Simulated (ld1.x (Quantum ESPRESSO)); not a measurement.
**Pseudopotential generation for thulium: PAW, PBE**

Aim: build the potential from the settings below, then test how well it stands in for the atom: other configurations, scattering, ghost states and the plane-wave cutoff that it needs.

Method: ld1.x (Quantum ESPRESSO) 7.5, PBE, scalar-relativistic.

**1. The design**

The settings as typed:

| Item | Value |
| --- | --- |
| element | thulium (Tm, Z = 69) |
| type | PAW |
| frozen core | [Kr] 4d10 |
| valence charge | 23 |
| reference configuration | 4f13 5s2 5p6 5d0 6s1 6p0 (charge +1) |
| partial waves | 5s (bound): rcut 1.75, rcutus 2.15 bohr; 6s (bound): rcut 1.75, rcutus 2.15 bohr; 5p (bound): rcut 2.25, rcutus 2.85 bohr; 6p (bound, empty): rcut 2.25, rcutus 2.85 bohr; 5d (bound, empty): rcut 2.75, rcutus 3.15 bohr; 5d channel at 0.15 Ry: rcut 2.75, rcutus 3.15 bohr; 4f (bound): rcut 0.90, rcutus 1.15 bohr; 4f channel at -0.25 Ry: rcut 0.90, rcutus 1.15 bohr |
| local potential | all-electron potential smoothed inside 2.90 bohr (lloc = -2) |
| core correction | Bessel-smoothed model core, default radius (core density twice the valence density) |
| augmentation charge | PSQ, inside the norm-conserving radii |

The nodes and maxima of the atom's own shells, from an earlier all-electron run, set the scale for the radii.

All-electron outer shells of the reference configuration (PBE, scalar-relativistic, ld1.x):

```csv
shell,level (eV),outermost node (bohr),outermost maximum (bohr)
4p,-332.94,0.26,0.49
4d,-178.25,0.24,0.50
5s,-60.11,0.59,1.10
5p,-33.62,0.63,1.26
4f,-9.75,–,0.50
6s,-9.17,1.48,3.09
5d,-6.56,0.72,1.97
6p,-5.50,1.81,4.07
```

**2. Generation**

Tm.in reads:

```
 &input
   title='Tm', zed=69., rel=1, dft='PBE', iswitch=3,
   config='[Xe] 4f13 5d0 6s1 6p0',
   nld=4, rlderiv=3.40, eminld=-6.0, emaxld=5.0, deld=0.02
 /
 &inputp
   pseudotype=3, lpaw=.true., tm=.true., lloc=-2, rcloc=2.90,
   nlcc=.true., new_core_ps=.true.,
   which_augfun='PSQ', rmatch_augfun_nc=.true.,
   file_pseudopw='Tm.UPF', file_wfcaegen='ae.wfc', file_wfcncgen='nc.wfc', file_beta='beta', file_chi='chi', file_wfcusgen='us.wfc'
 /
8
5S  1  0   2.00   0.00  1.75  2.15  0.0
6S  2  0   1.00   0.00  1.75  2.15  0.0
5P  2  1   6.00   0.00  2.25  2.85  0.0
6P  3  1   0.00   0.00  2.25  2.85  0.0
5D  3  2   0.00   0.00  2.75  3.15  0.0
5D  3  2   0.00   0.15  2.75  3.15  0.0
4F  4  3  13.00   0.00  0.90  1.15  0.0
4F  4  3   0.00  -0.25  0.90  1.15  0.0
 &test
   configts(1)='4f13 5s2 5p6 5d0 6s1 6p0'
 /
```

Launch:

```
$ ld1.x < Tm.in > Tm.out
```

The output, Tm.out (without the banner and most projector matrices):

```text
     Program LD1 v.7.5
     --------------------------- All-electron run ----------------------------

     Tm
     scalar relativistic calculation

     atomic number is 69.00
     dft =PBE   lsd =0 sic =0 latt =0  beta=0.20 tr2=1.0E-14
     Exchange-correlation= PBE
                           (   1   4   3   4   0   0   0)
     mesh =1269 r(mesh) = 101.07810 a.u. xmin = -7.00 dx = 0.01250
     1 Ry =  13.60569312 eV, c = 137.03599908

     n l     nl                  e(Ry)          e(Ha)          e(eV)
     1 0     1S 1( 2.00)     -4358.3624     -2179.1812    -59298.5410
     2 0     2S 1( 2.00)      -735.7213      -367.8606    -10009.9981
     2 1     2P 1( 6.00)      -649.5885      -324.7942     -8838.1013
     3 0     3S 1( 2.00)      -165.7256       -82.8628     -2254.8110
     3 1     3P 1( 6.00)      -139.6485       -69.8242     -1900.0145
     4 0     4S 1( 2.00)       -33.0369       -16.5184      -449.4896
     4 1     4P 1( 6.00)       -24.4706       -12.2353      -332.9400
     3 2     3D 1(10.00)      -107.4792       -53.7396     -1462.3285
     5 0     5S 1( 2.00)        -4.4177        -2.2089       -60.1060
     5 1     5P 1( 6.00)        -2.4709        -1.2354       -33.6181
     4 2     4D 1(10.00)       -13.1009        -6.5505      -178.2473
     4 3     4F 1(13.00)        -0.7164        -0.3582        -9.7474
     5 2     5D 1( 0.00)        -0.4824        -0.2412        -6.5631
     6 0     6S 1( 1.00)        -0.6737        -0.3368        -9.1656
     6 1     6P 1( 0.00)        -0.4046        -0.2023        -5.5047

     final scf error:  7.5E-15 reached in  36 iterations

     Etot =  -27134.472786 Ry,  -13567.236393 Ha, -369183.309785 eV

     Ekin =   29497.570896 Ry,   14748.785448 Ha,  401334.897483 eV
     Encl =  -66664.587493 Ry,  -33332.293746 Ha, -907017.919597 eV
     Eh   =   10602.535475 Ry,    5301.267738 Ha,  144254.844003 eV
     Exc  =    -569.991665 Ry,    -284.995832 Ha,   -7755.131673 eV

     normalization and overlap integrals

     s(1S/1S) =  1.000000  <r> =   0.0200  <r2> =    0.0005  r(max) =   0.0126
     s(2S/2S) =  1.000000  <r> =   0.0849  <r2> =    0.0085  r(max) =   0.0718
     s(2P/2P) =  1.000000  <r> =   0.0754  <r2> =    0.0069  r(max) =   0.0588
     s(3S/3S) =  1.000000  <r> =   0.2209  <r2> =    0.0558  r(max) =   0.2026
     s(3P/3P) =  1.000000  <r> =   0.2203  <r2> =    0.0562  r(max) =   0.2001
     s(4S/4S) =  1.000000  <r> =   0.4978  <r2> =    0.2798  r(max) =   0.4623
     s(4P/4P) =  1.000000  <r> =   0.5285  <r2> =    0.3178  r(max) =   0.4860
     s(3D/3D) =  1.000000  <r> =   0.1999  <r2> =    0.0469  r(max) =   0.1638
     s(5S/5S) =  1.000000  <r> =   1.2302  <r2> =    1.7063  r(max) =   1.0952
     s(5P/5P) =  1.000000  <r> =   1.4699  <r2> =    2.4659  r(max) =   1.2566
     s(4D/4D) =  1.000000  <r> =   0.5717  <r2> =    0.3796  r(max) =   0.4983
     s(4F/4F) =  1.000000  <r> =   0.8057  <r2> =    0.9020  r(max) =   0.4983
     s(5D/5D) =  1.000000  <r> =   2.8056  <r2> =    9.6267  r(max) =   1.9707
     s(6S/6S) =  1.000000  <r> =   3.5855  <r2> =   14.5031  r(max) =   3.0907
     s(6P/6P) =  1.000000  <r> =   4.7198  <r2> =   25.1323  r(max) =   4.0690

     ------------------------ End of All-electron run ------------------------

     --------------------- Generating PAW atomic setup --------------------

      Generating local potential from pseudized AE potential:
      Matching radius rcloc =   2.9000
      Enforcing V''(0)=0 (lloc=-2)

      Local pseudo, rcloc= 2.903 Estimated cut-off energy=     3.79 Ry

      Computing core charge for nlcc:

       r > 0.64 : true rho core
      Core charge pseudized with two Bessel functions
      Integrated core pseudo-charge :  27.01
      Wfc-us  5S rcutus= 2.151  Estimated cut-off energy=    12.13 Ry
      Wfc-us  6S rcutus= 2.151  Estimated cut-off energy=    24.75 Ry
      Wfc-us  5P rcutus= 2.832  Estimated cut-off energy=    10.96 Ry
      Wfc-us  6P rcutus= 2.832  Estimated cut-off energy=    20.70 Ry
      Wfc-us  5D rcutus= 3.130  Estimated cut-off energy=    11.70 Ry
      Wfc-us  5D rcutus= 3.130  Estimated cut-off energy=    18.19 Ry
      Wfc-us  4F rcutus= 1.151  Estimated cut-off energy=   119.47 Ry
      Wfc-us  4F rcutus= 1.151  Estimated cut-off energy=   124.45 Ry

     Required augmentation: PSQ   radius:    3.150000

     Q pseudized with Bessel functions
     Expected ecutrho=     753.9238 due to l1=  2   l2=  3

     Estimated PAW energy = -946.134170 Ryd

     The PAW screened D coefficients
    -3.27220    -0.60108     0.00000     0.00000     0.00000     0.00000
     0.00000     0.00000
    -0.60108    -0.69499     0.00000     0.00000     0.00000     0.00000
     0.00000     0.00000
     0.00000     0.00000    -2.34158    -0.47938     0.00000     0.00000
     0.00000     0.00000
     0.00000     0.00000    -0.47938    -1.30726     0.00000     0.00000
     0.00000     0.00000
     0.00000     0.00000     0.00000     0.00000    -0.43248    -0.31731
     0.00000     0.00000
     0.00000     0.00000     0.00000     0.00000    -0.31731    -0.28112
     0.00000     0.00000
     0.00000     0.00000     0.00000     0.00000     0.00000     0.00000
    -8.33124    -4.29044
     0.00000     0.00000     0.00000     0.00000     0.00000     0.00000
    -4.29044    -2.28413

     The PAW descreened D coefficients (US)
    -1.72677    -1.01110     0.00000     0.00000     0.00000     0.00000
     0.00000     0.00000
    -1.01110    -1.34935     0.00000     0.00000     0.00000     0.00000
     0.00000     0.00000
     0.00000     0.00000    -0.00680    -0.56110     0.00000     0.00000
     0.00000     0.00000
     0.00000     0.00000    -0.56110    -4.23268     0.00000     0.00000
     0.00000     0.00000
     0.00000     0.00000     0.00000     0.00000     1.44744     0.46182
     0.00000     0.00000
     0.00000     0.00000     0.00000     0.00000     0.46182     0.18968
     0.00000     0.00000
     0.00000     0.00000     0.00000     0.00000     0.00000     0.00000
    -6.45875    -3.21729
     0.00000     0.00000     0.00000     0.00000     0.00000     0.00000
    -3.21729    -1.66901

     ------------------- End of pseudopotential generation -------------------

     [... the all-electron block is printed once more ...]


     Computing logarithmic derivative in   3.39452
     Computing logarithmic derivative in   3.39452
     Computing the partial wave expansion
     R is outside the sphere for l=    0 j= 0.00
     R is outside the sphere for l=    0 j= 0.00
     R is outside the sphere for l=    1 j= 0.00
     R is outside the sphere for l=    1 j= 0.00
     R is outside the sphere for l=    2 j= 0.00
     R is outside the sphere for l=    2 j= 0.00
     R is outside the sphere for l=    3 j= 0.00
     R is outside the sphere for l=    3 j= 0.00

     ---------------------- Testing the pseudopotential ----------------------

     Tm
     scalar relativistic calculation

     atomic number is 69.00   valence charge is 23.00
     dft = SLA  PW   PBX  PBC   lsd =0 sic =0 latt =0  beta=0.20 tr2=1.0E-14
     mesh =1269 r(mesh) = 101.07810 xmin = -7.00 dx = 0.01250

     n l     nl             e AE (Ry)        e PS (Ry)    De AE-PS (Ry)
     4 3     4F   1(13.00)       -0.71642       -0.71648        0.00006
     1 0     5S   1( 2.00)       -4.41771       -4.41775        0.00004
     2 1     5P   1( 6.00)       -2.47088       -2.47092        0.00004
     3 2     5D   1( 0.00)       -0.48238       -0.48240        0.00003
     2 0     6S   1( 1.00)       -0.67366       -0.67368        0.00002
     3 1     6P   1( 0.00)       -0.40459       -0.40461        0.00002

     eps = 3.0E-15  iter =  6

     Etot =  -27134.472786 Ry,  -13567.236393 Ha, -369183.309785 eV
     Etotps =  -946.134179 Ry,    -473.067089 Ha,  -12872.811287 eV

     Ekin =     801.134565 Ry,     400.567283 Ha,   10899.991043 eV
     Encl =   -1590.606350 Ry,    -795.303175 Ha,  -21641.301876 eV
     Ehrt =     413.329185 Ry,     206.664593 Ha,    5623.630057 eV
     Ecxc =    -569.991579 Ry,    -284.995790 Ha,   -7755.130511 eV
     (Ecc =    -113.411870 Ry,     -56.705935 Ha,   -1543.047106 eV)

     ---------------------- End of pseudopotential test ----------------------
```

Wall time 2.2 s (1 thread of Neoverse-V1, shared host). (Generation and the later configuration tests together.)

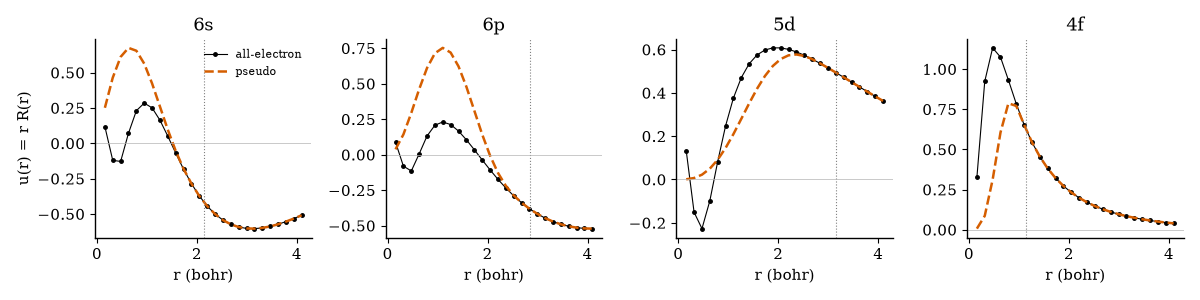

All-electron and pseudo partial waves (6s, 6p, 5d, 4f), with the matching radii dotted. The curves join 26 sampled radii, too few to resolve the innermost nodes.

**3. Configuration tests**

Tm.test.in reads:

```
 &input
   title='Tm', zed=69., rel=1, dft='PBE', iswitch=2,
   config='[Xe] 4f13 5d0 6s1 6p0'
 /
 &test
   file_pseudo='Tm.UPF', nconf=8,
   configts(1)='4f13 5s2 5p6 5d0 6s1 6p0',
   configts(2)='4f13 5s2 5p6 5d0 6s2 6p0',
   configts(3)='4f13 5s2 5p6 5d0 6s0 6p0',
   configts(4)='4f12 5s2 5p6 5d0 6s0 6p0',
   configts(5)='4f13 5s2 5p6 5d0 6s1.5 6p0',
   configts(6)='4f13 5s1 5p6 5d0 6s2 6p0',
   configts(7)='4f13 5s2 5p6 5d1 6s1 6p0',
   configts(8)='4f13 5s2 5p5 5d0 6s2 6p0'
 /
```

Launch:

```
$ ld1.x < Tm.test.in > Tm.test.out
```

Tm.test.out, the pseudopotential blocks:

```text
     ---------------------- Testing the pseudopotential ----------------------

     Tm
     scalar relativistic calculation

     atomic number is 69.00   valence charge is 23.00
     dft =SLA  PW   PBX  PBC   lsd =0 sic =0 latt =0  beta=0.20 tr2=1.0E-14
     mesh =1269 r(mesh) = 101.07810 xmin = -7.00 dx = 0.01250

     n l     nl             e AE (Ry)        e PS (Ry)    De AE-PS (Ry)
     4 3     4F   1(13.00)       -0.71642       -0.71648        0.00006
     1 0     5S   1( 2.00)       -4.41771       -4.41775        0.00004
     2 1     5P   1( 6.00)       -2.47088       -2.47092        0.00004
     3 2     5D   1( 0.00)       -0.48238       -0.48240        0.00003
     2 0     6S   1( 1.00)       -0.67366       -0.67368        0.00002
     3 1     6P   1( 0.00)       -0.40459       -0.40461        0.00002

     eps = 1.3E-15  iter =  6

     Etot =  -27134.472786 Ry,  -13567.236393 Ha, -369183.309784 eV
     Etotps =  -946.134179 Ry,    -473.067089 Ha,  -12872.811290 eV

     Ekin =     801.134565 Ry,     400.567283 Ha,   10899.991046 eV
     Encl =   -1590.606350 Ry,    -795.303175 Ha,  -21641.301883 eV
     Ehrt =     413.329186 Ry,     206.664593 Ha,    5623.630058 eV
     Ecxc =    -569.991579 Ry,    -284.995790 Ha,   -7755.130511 eV
     (Ecc =    -113.411870 Ry,     -56.705935 Ha,   -1543.047106 eV)

     ---------------------- End of pseudopotential test ----------------------

     ---------------------- Testing the pseudopotential ----------------------

     Tm
     [...]
     n l     nl             e AE (Ry)        e PS (Ry)    De AE-PS (Ry)
     4 3     4F   1(13.00)       -0.22716       -0.22857        0.00142
     1 0     5S   1( 2.00)       -3.92295       -3.92276       -0.00018
     2 1     5P   1( 6.00)       -1.97713       -1.97695       -0.00018
     3 2     5D   1( 0.00)       -0.05795       -0.05794       -0.00001
     2 0     6S   1( 2.00)       -0.28474       -0.28477        0.00002
     3 1     6P   1( 0.00)       -0.08229       -0.08234        0.00005

     eps = 7.7E-15  iter = 12

     Etot =  -27134.947358 Ry,  -13567.473679 Ha, -369189.766667 eV
     Etotps =  -946.608913 Ry,    -473.304457 Ha,  -12879.270384 eV
     dEtot_ae =      -0.474572 Ry
     dEtot_ps =      -0.474735 Ry,   Delta E=       0.000163 Ry

     [...]
     ---------------------- End of pseudopotential test ----------------------

     ---------------------- Testing the pseudopotential ----------------------

     Tm
     [...]
     n l     nl             e AE (Ry)        e PS (Ry)    De AE-PS (Ry)
     4 3     4F   1(13.00)       -1.29020       -1.28837       -0.00183
     1 0     5S   1( 2.00)       -4.99841       -4.99897        0.00056
     2 1     5P   1( 6.00)       -3.04736       -3.04786        0.00050
     3 2     5D   1( 0.00)       -0.98717       -0.98753        0.00035
     2 0     6S   1( 0.00)       -1.10751       -1.10771        0.00020
     3 1     6P   1( 0.00)       -0.76244       -0.76258        0.00014

     eps = 6.2E-15  iter = 12

     Etot =  -27133.583487 Ry,  -13566.791744 Ha, -369171.210254 eV
     Etotps =  -945.244428 Ry,    -472.622214 Ha,  -12860.705620 eV
     dEtot_ae =       0.889299 Ry
     dEtot_ps =       0.889750 Ry,   Delta E=      -0.000451 Ry

     [...]
     ---------------------- End of pseudopotential test ----------------------
```

5 tests gave no usable energy difference (4f12 5s2 5p6 5d0 6s0 6p0; 4f13 5s2 5p6 5d0 6s1.5 6p0; 4f13 5s1 5p6 5d0 6s2 6p0; 4f13 5s2 5p6 5d1 6s1 6p0; others); the test run stopped with "negative rho".

The tests as a table, with energies relative to 4f13 5s2 5p6 5d0 6s1 6p0.

```csv
valence configuration,charge,ΔE all-electron (eV),error AE − PS (meV)
4f13 5s2 5p6 5d0 6s2 6p0,0,-6.457,+2.2
4f13 5s2 5p6 5d0 6s0 6p0,+2,12.100,-6.1
```

**4. Scattering by logarithmic derivatives**

Taken from the files of the generation run. The phase is arctan(r·u′/u) with u = r·R, unwrapped, with energies in Ry. A pole is an energy at which the radial function vanishes at the test radius. The pseudo phase is shifted by a multiple of π to meet the all-electron one at the reference energy. Levels narrower than the energy grid can be missing from the poles. The last column is the largest difference on the grid between −1 and +1 Ry.

```tsv
channel	radius (bohr)	reference (Ry)	poles AE	poles PS	window around the reference with phases within 0.05 rad (Ry)	largest difference near zero (rad)
s	3.40	-0.67	-4.40, 0.59	-4.40, 0.60	the whole range	0.000
p	3.40	-0.40	-2.44, 1.64	-2.44, 1.61	below 3.4	0.002
d	3.40	-0.48	-0.08, 3.57	-0.08, 3.65	the whole range	0.000
f	3.40	-0.72	-0.70, 2.21	-0.70, 2.26	below 3.3	0.008
```

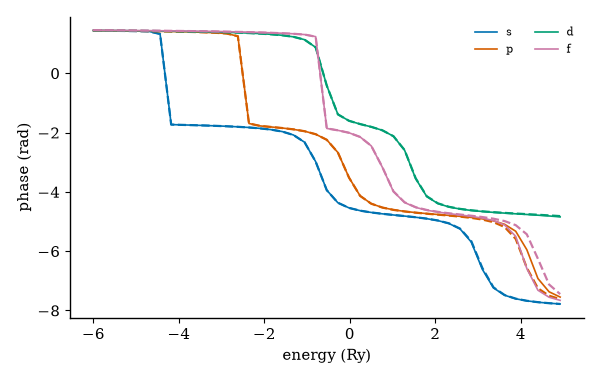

Phases by channel: all-electron solid, pseudo dashed.

**5. Plane-wave convergence, by spherical Bessel functions**

This step uses the generator's waves and projectors in a separate script. Basis: spherical Bessel functions vanishing at 20 bohr, q² up to the cutoff; potential fixed at the reference.

All-electron valence levels (Ry): 5s -4.4177, 6s -0.6737, 5p -2.4709, 6p -0.4046, 5d -0.4824, 4f -0.7164. The lowest levels of each channel (Ry) by cutoff; the last column sums, over occupied levels, occupation times the distance from the level at 400 Ry. A positive value at high cutoff is not a bound level.

```tsv
cutoff (Ry)	s #1	s #2	p #1	p #2	d #1	f #1	Σ f·Δε (mRy)
8	-4.3978	-0.6216	-2.4670	-0.3536	-0.4800	-0.0737	8471.1
18	-4.4173	-0.6717	-2.4708	-0.4038	-0.4824	-0.0739	8356.6
30	-4.4177	-0.6736	-2.4709	-0.4046	-0.4824	-0.0740	8351.8
50	-4.4177	-0.6737	-2.4709	-0.4046	-0.4824	-0.0767	8317.2
80	-4.4177	-0.6737	-2.4709	-0.4046	-0.4824	-0.6717	581.0
120	-4.4177	-0.6737	-2.4709	-0.4046	-0.4824	-0.7143	27.7
160	-4.4177	-0.6737	-2.4709	-0.4046	-0.4824	-0.7161	4.2
180	-4.4177	-0.6737	-2.4709	-0.4046	-0.4824	-0.7162	2.9
230	-4.4177	-0.6737	-2.4709	-0.4046	-0.4824	-0.7164	0.9
300	-4.4177	-0.6737	-2.4709	-0.4046	-0.4824	-0.7164	0.4
400	-4.4177	-0.6737	-2.4709	-0.4046	-0.4824	-0.7164	0.0
```

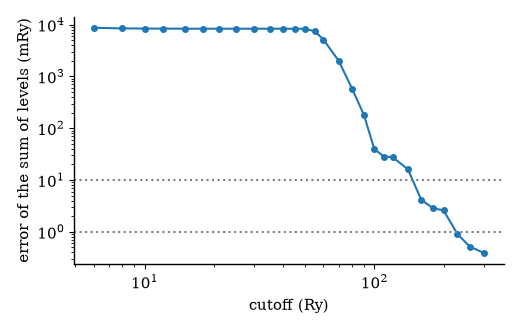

Occupation-weighted error of the valence levels against the cutoff; the dotted lines mark 10 and 1 mRy.

The sum stays within 10 mRy from 160 Ry and within 1 mRy from 230 Ry. The sum leaves out empty levels, which can need more. Ghost test: no level below the all-electron spectrum of its channel (s, p, d, f tested).

**6. Results**

| quantity | value |
| --- | --- |
| cutoffs for 10 and 1 mRy, occupied levels | 160 Ry and 230 Ry |
| bound ghosts | none found |
| largest test error (AE − PS) | -6.1 meV, for 4f13 5s2 5p6 5d0 6s0 6p0 (5 tests unsolved) |
| largest phase difference near zero energy, channels read | 0.008 rad |
| lowest eigenvalue of the overlap (Bessel basis) | 0.080 (p) |
| density cutoff estimated by the generator | 754 Ry |

What this shows: By total energies transferability is good where solved: the largest error is 6.1 meV on 12.1 eV, for 4f13 5s2 5p6 5d0 6s0 6p0. The test run broke off, so later configurations gave nothing; the verdict rests on few tests. The potential is very hard: the looser tolerance needs 160 Ry. The slowest occupied level is 4f: taken alone it needs 160 Ry to come within 1 mRy, against 21 Ry for 6s. The Bessel-basis test finds no level below the valence levels. Near zero energy the phases of the channels with partial waves agree within 0.008 rad. These are tests on the free atom; a crystal test is still owed.
